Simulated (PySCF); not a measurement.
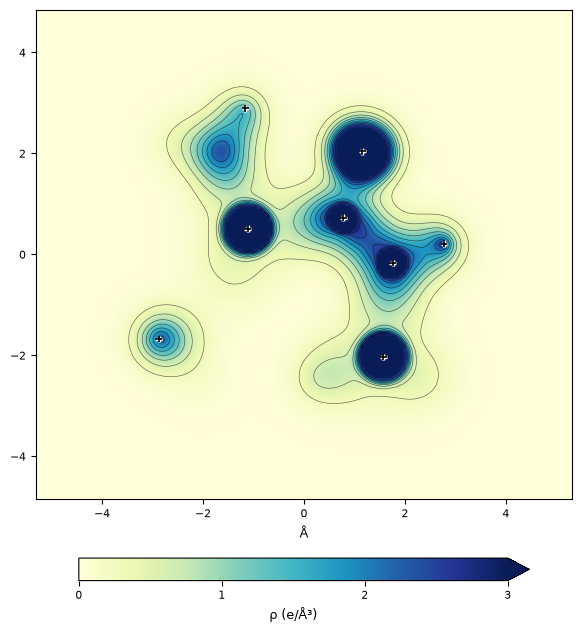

The total electron density on a plane through atoms (crosses mark nuclei in the plane).

Computed with PBE0/pcSseg-1, SCF density, gas phase, non-relativistic (PySCF 2.14.0).

Candidates:
A. C₇H₁₅NSi (SMILES C=CN([SiH3])[C@H](C)C(=C)C)
B. C₄H₁₃FN₂Si₂
C. C₆H₁₄BP (SMILES C=CCB(P)CCC)

Question: Which system is this?

Answer: Candidate B: C₄H₁₃FN₂Si₂ on the plane of atoms Si9, C8 and H19, which holds Si, C, F and H. C–C (1.33 Å): ρ at the midpoint is about 2.3 e/Å³. C–F (1.37 Å): the density is about 2.1 e/Å³ at the midpoint, with its minimum of 1.6 e/Å³ about 0.5 Å from C.

Run times: 3 timed runs behind this (PBE0/pcSseg-1 NMR shielding; inputs of 22 to 24 atoms) took 65 to 97 s of wall time each, on one thread of Arm Neoverse V1. The hosts were shared with other jobs, which can slow a run.
